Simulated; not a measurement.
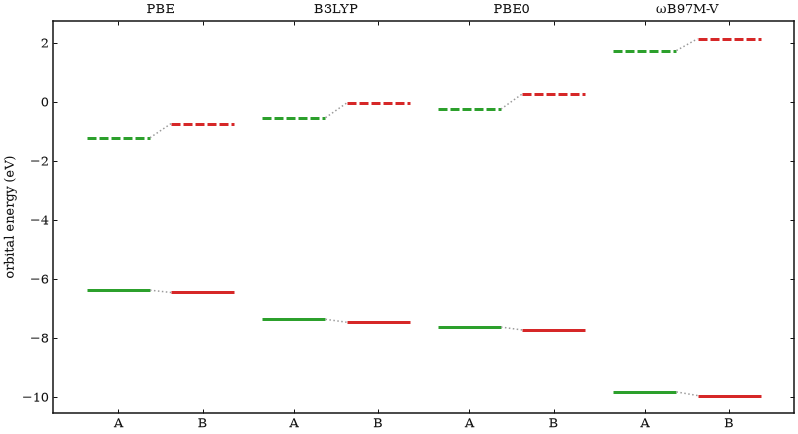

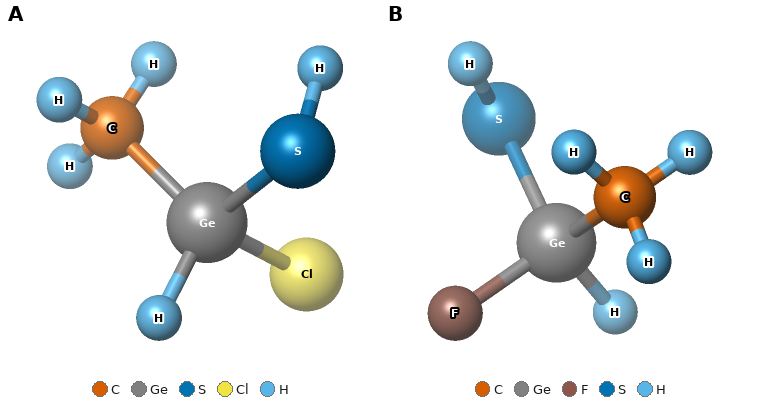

One change: A, CH₅ClGeS (SMILES [CH3][Ge@H]([SH])[Cl]), becomes B, CH₅FGeS (SMILES [CH3][Ge@@H]([F])[SH]). Cl on Ge is replaced by F. HOMO (solid) and LUMO (dashed) computed in def2-TZVPP at PBE0-D4/def2-TZVP geometries, both minima by their frequencies, gas phase. Empty levels above zero depend strongly on the basis.

What does the change do to HOMO and LUMO?

Answer. PBE: the HOMO falls by 0.08 eV, the LUMO rises by 0.48 eV, and the separation goes from 5.16 to 5.72 eV. B3LYP: the HOMO falls by 0.10 eV, the LUMO rises by 0.49 eV, and the separation goes from 6.83 to 7.42 eV. PBE0: the HOMO falls by 0.10 eV, the LUMO rises by 0.51 eV, and the separation goes from 7.38 to 7.99 eV. ωB97M-V: the HOMO falls by 0.12 eV, the LUMO rises by 0.40 eV, and the separation goes from 11.56 to 12.09 eV.

Do the functionals agree on the effect?

Answer. They agree on the direction for both levels; the HOMO shift lies between −0.12 and −0.08 eV and the LUMO shift between 0.40 and 0.51 eV, while the separations themselves differ by up to 6.4 eV between functionals.
